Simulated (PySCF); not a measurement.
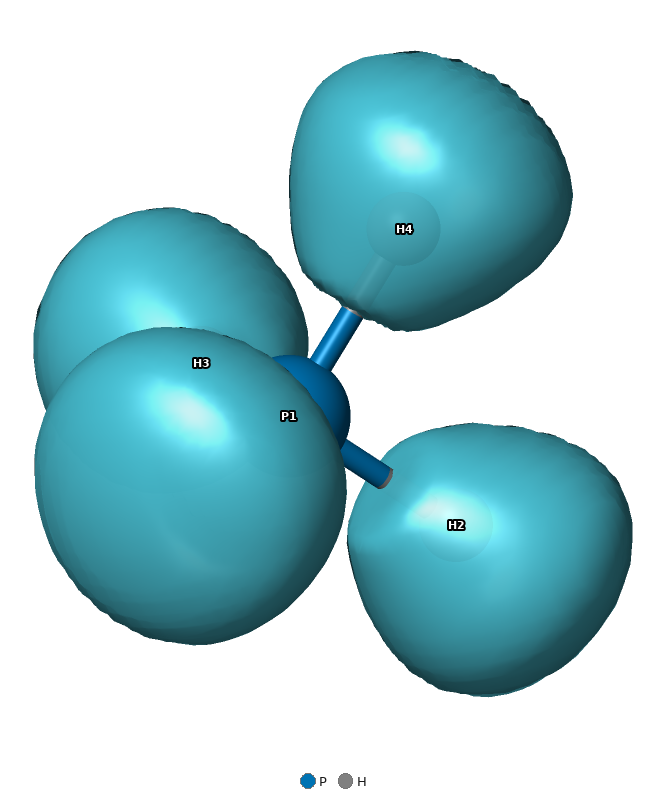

*PH3 (phosphine (ph3)). Isosurface of the electron localisation function at 0.9 (cyan), seen at a tilt. Only the valence region is drawn (cores and ρ < 0.01 e/Å³ removed).*

Geometry: PBE0-D3(BJ)/def2-SVP.

These are results of DFT single point, gas phase, functional wB97X in PySCF, not measurements.

**Describe the localisation domains.**

The surface consists of three regions around hydrogen nuclei and one lobe on P, pointing away from the bonds (lone pairs).

Values along some short contacts:
P–H (1.43 Å): the ELF climbs to about 1 towards the hydrogen, as it does in any bond to H.

Timing: the PySCF run behind this (4 atoms in its input) took 1.5 s of wall time on one thread of Intel Xeon Platinum 8259CL, with a peak memory of 0.38 GiB. The host was shared with other jobs, which can slow a run.
